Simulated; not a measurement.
# Calculations on GeH₅Cl

## 1. Relaxation

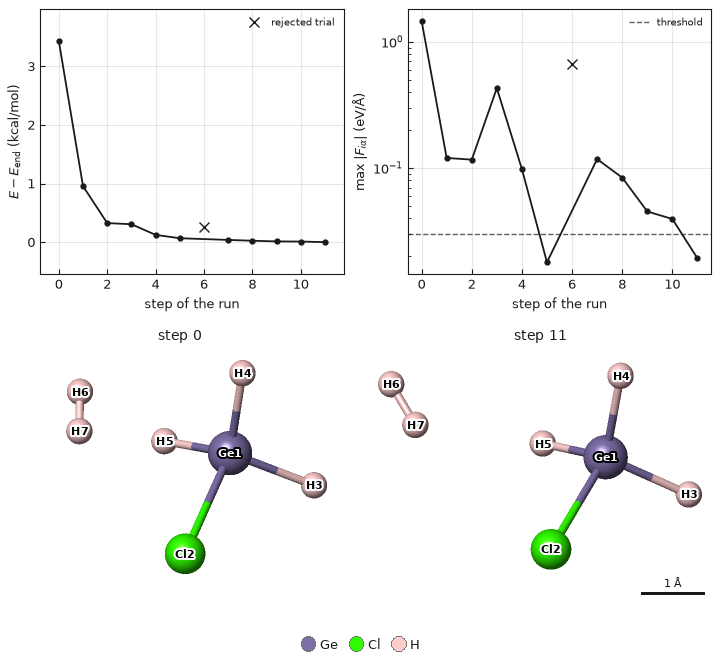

First and last geometry of a relaxation of GeH5Cl, with the history of the run. Style: ball-and-stick. Shown at a tilt.

The run was meant to prepare an end point of a later path (reaction) calculation, from a guessed geometry; whether the relaxed structure still is that end point isn't judged here.

Computed with an electronic-structure code, RKS B3LYP-D4/def2-SVP.

Input file:
```yaml
crystal:
  periodic: [false, false, false]
  atoms:
    - { symbol: Ge, position_ang: [0.22634, 0.0, -0.001848] }
    - { symbol: Cl, position_ang: [0.374058, 0.0, 2.201796] }
    - { symbol: H, position_ang: [1.681437, 0.0, -0.507413] }
    - { symbol: H, position_ang: [-0.514487, 1.275569, -0.42957] }
    - { symbol: H, position_ang: [-0.514487, -1.275569, -0.42957] }
    - { symbol: H, position_ang: [-2.402176, 0.0, 0.835531] }
    - { symbol: H, position_ang: [-2.101784, 0.0, 1.489074] }
basis:
  gaussian: { orbitals: def2-SVP }
hamiltonian:
  xc: b3lyp
  dispersion: d4
relax:
  f_tol: 0.03
  max_steps: 50
```

Launched with:
```bash
dft run input.yaml --threads 1 --pin off --max-ram 2048MiB --backend cpu --events-out ev --progress --plain --runs-dir out
```

**What do the curves and the structures tell?**

It converged. The energy falls by 3.43 kcal/mol in 10 accepted moves (11 points after the start). The largest force component goes from 1.5 to 0.019 eV/Å. The line search rejected the trial step at point 6 of the run, counted from 0. The forces were under the threshold at step 5 (counted from 0), but the run went on from there. The atom that moves furthest after the best rigid fit is H6 (0.89 Å). By element the largest moves are H 0.89 Å, Ge 0.29 Å, Cl 0.15 Å. Near-neighbour distances that change, for instance: H6–H7 0.719 → 0.762 Å, Ge1–Cl2 2.209 → 2.184 Å. Cost: 30 s on 1 thread of Arm Neoverse V1, with other jobs on the host, peak memory 0.17 GiB.

Limits of the set-up: the start holds two separate molecules, 2.6 Å apart at their closest, whose relative position is a soft coordinate.

## 2. Relaxation

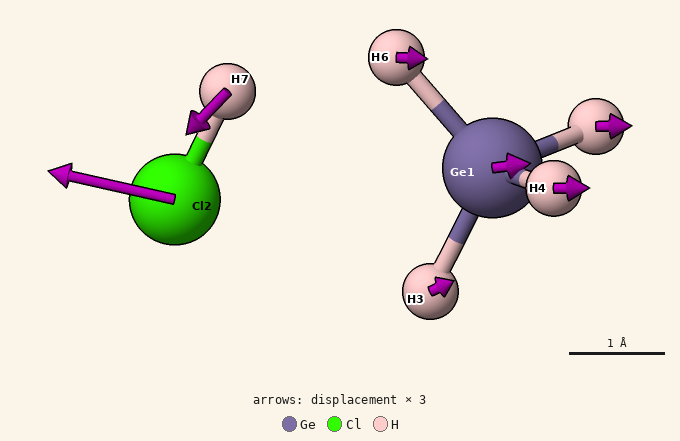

This is a relaxation of GeH5Cl. The starting structure is drawn; purple arrows show the displacements, 3 times their true length. The two geometries are superimposed by the best rigid fit.

A ball-and-stick model, seen at a tilt.

The run was meant to prepare an end point of a later path (reaction) calculation, from a guessed geometry; whether the relaxed structure still is that end point isn't judged here.

Theory: RKS B3LYP-D4/def2-SVP.

Input
```yaml
crystal:
  periodic: [false, false, false]
  atoms:
    - { symbol: Ge, position_ang: [-0.421055, 0.0, -0.428666] }
    - { symbol: Cl, position_ang: [0.075406, 0.0, 2.970558] }
    - { symbol: H, position_ang: [0.956422, 0.0, 0.239638] }
    - { symbol: H, position_ang: [-0.575842, 1.257535, -1.30985] }
    - { symbol: H, position_ang: [-0.575842, -1.257535, -1.30985] }
    - { symbol: H, position_ang: [-1.581226, 0.0, 0.594548] }
    - { symbol: H, position_ang: [-1.128964, 0.0, 2.401622] }
basis:
  gaussian: { orbitals: def2-SVP }
hamiltonian:
  xc: b3lyp
  dispersion: d4
relax:
  f_tol: 0.03
  max_steps: 50
```

Run as
```bash
dft run input.yaml --threads 1 --pin off --max-ram 2048MiB --backend cpu --events-out ev --progress --plain --runs-dir out
```

Which element moves most?

Answer. Chlorine: up to 0.46 Å, against 0.23 Å for hydrogen.

What did the optimiser do to the structure, and how much energy did it gain?

Answer. The energy falls by 3.36 kcal/mol in 8 accepted moves (10 points after the start). Largest force component: 1.1 eV/Å at the start, 0.016 eV/Å at the end. The line search rejected the trial steps at points 3, 8 of the run, counted from 0. The forces were under the threshold at step 5 (counted from 0), but the run went on from there. Cl2 moves most after the best rigid fit: 0.46 Å. By element the largest moves are Cl 0.46 Å, H 0.23 Å, Ge 0.14 Å. Near-neighbour distances that change, for instance: Ge1–Cl2 3.435 → 4.019 Å, Cl2–H7 1.332 → 1.292 Å, Ge1–H3 1.531 → 1.536 Å, Ge1–H4 1.543 → 1.539 Å. Bond angles that change, for instance: H3–Ge1–H6 112.7° → 109.3°.

## 3. Path

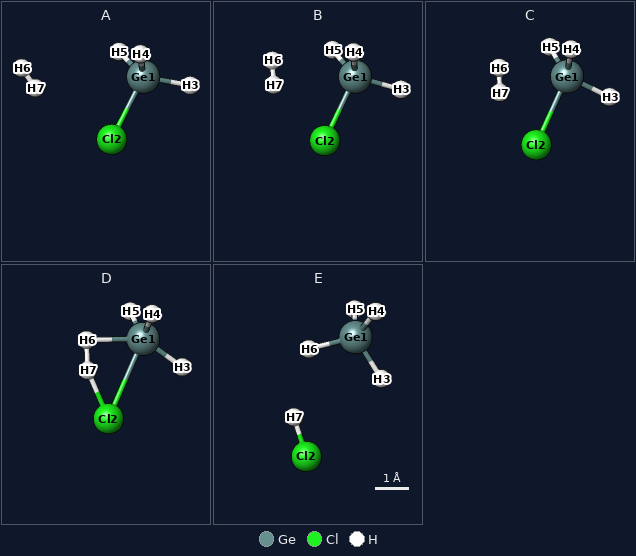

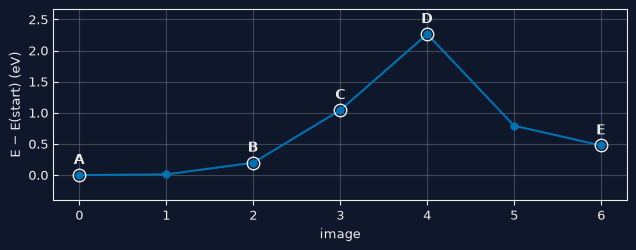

A search for the minimum-energy path of GeH5Cl, made up at the start of GeH3Cl and H$_{2}$ by the nudged elastic band. Images are numbered from 0 (start) to 6 (end). Frames A to E are images 0, 2, 3, 4, 6. Style: ball-and-stick. Shown at a tilt.

Level of theory: RKS B3LYP-D4/def2-SVP. Set-up: 5 movable images; climbing image; force threshold 0.05 eV/Å; iteration limit 60; starting path through a guess of the saddle point.

Question: Describe the mechanism and the energy profile.

Answer: Forward barrier 2.26 eV, backward barrier 1.79 eV, with image 4 at the top; the reaction energy is +0.48 eV. Breaking: Ge1–Cl2 (2.18 → 2.71 at the top → 4.02 Å), H6–H7 (0.76 → 0.95 at the top → 2.16 Å). Forming: Cl2–H7 (2.94 → 1.64 at the top → 1.29 Å), Ge1–H6 (3.92 → 1.82 at the top → 1.55 Å). The band converged in 12 iterations. The largest component of the band force went from 4.2 to 0.024 eV/Å. The climbing image converged on the top of the path. Its vibrational analysis gives 2 imaginary modes over 30i cm⁻¹, so it isn't confirmed as a transition state.

Limits of the set-up: the start holds two separate molecules, 2.9 Å apart at their closest, whose relative position is a soft coordinate.

The run took 2.5 min on 1 thread of Arm Neoverse V1, on a shared host, peak memory 0.17 GiB.
